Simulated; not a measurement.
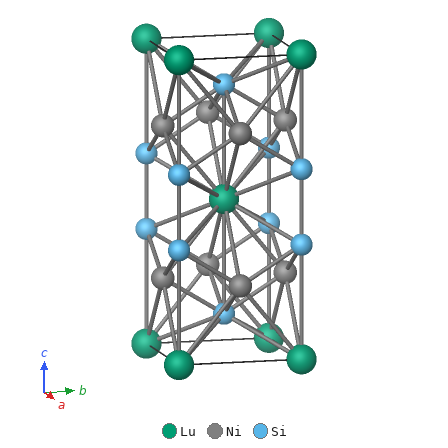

System: LuSi₂Ni₂, space group I4/mmm (No. 139) (cell built by us, not taken from a database). The picture shows the conventional cell.

Structure:
```yaml
crystal:
  lattice:
    - [-1.93140, 1.93140, 4.71777]
    - [1.93140, -1.93140, 4.71777]
    - [1.93140, 1.93140, -4.71777]
  atoms:
    - { symbol: Lu, position: [0.00000, 0.00000, 0.00000] }
    - { symbol: Ni, position: [0.75000, 0.25000, 0.50000] }
    - { symbol: Ni, position: [0.25000, 0.75000, 0.50000] }
    - { symbol: Si, position: [0.37617, 0.37617, 0.00000] }
    - { symbol: Si, position: [0.62383, 0.62383, 0.00000] }
```

Calculation: plane-wave density functional theory, PAW datasets, Gaussian smearing 0.05 eV: equation of state, the given zero-pressure cell scaled in volume with shape and atoms relaxed. Level: PBE with D3(BJ), collinear spin. The state reached is without moments.

| setting | value |
| --- | --- |
| exact exchange fraction | 0 |
| fraction rule | fixed |
| exchange screening | 0 1/Å |
| wave cutoff | 420 eV |
| k mesh | 8×8×8 |

V(given) is 14.08 Å³/atom.

Describe the result: the energy above the given cell against V/V(given). The V/V(given) takes the values 0.96, 0.98, 1.00, 1.02, 1.04.

The energy above the given cell is 11.42 meV/atom at V/V(given) 0.96 and 9.97 meV/atom at 1.04; the lowest computed point is at V/V(given) 1.00 (0.00 meV/atom), and no other minimum shows among the points. The bulk modulus is 152 GPa. The bulk modulus pressure slope is 4.36. The gap on the k mesh is 0 eV.

```
V/V(given)  energy above the given cell (meV/atom)
      0.96                                   11.42
      0.98                                    2.74
      1.00                                    0.00
      1.02                                    2.59
      1.04                                    9.97
```

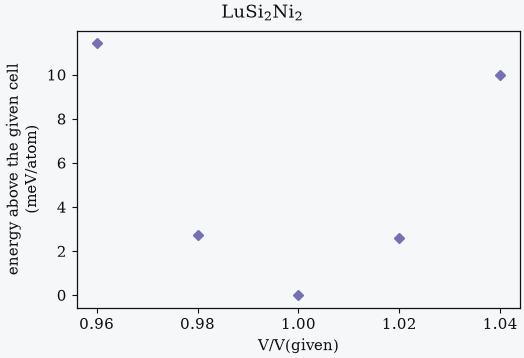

Caveats: no spin-orbit coupling, which matters for these elements; in some of the runs the starting moments died away.

Time and hardware: 5 of the runs behind this (inputs of 5 atoms) took 39 to 65 s of wall time each (median 60 s), on 8 threads of AMD EPYC (Zen 3). Launch command: `dft run input.yaml --threads 8 --pin off --max-ram 12288MiB --backend cpu --events-out ev --progress --plain --runs-dir out`. The hosts were shared, so the times are rough. The program was a development build.
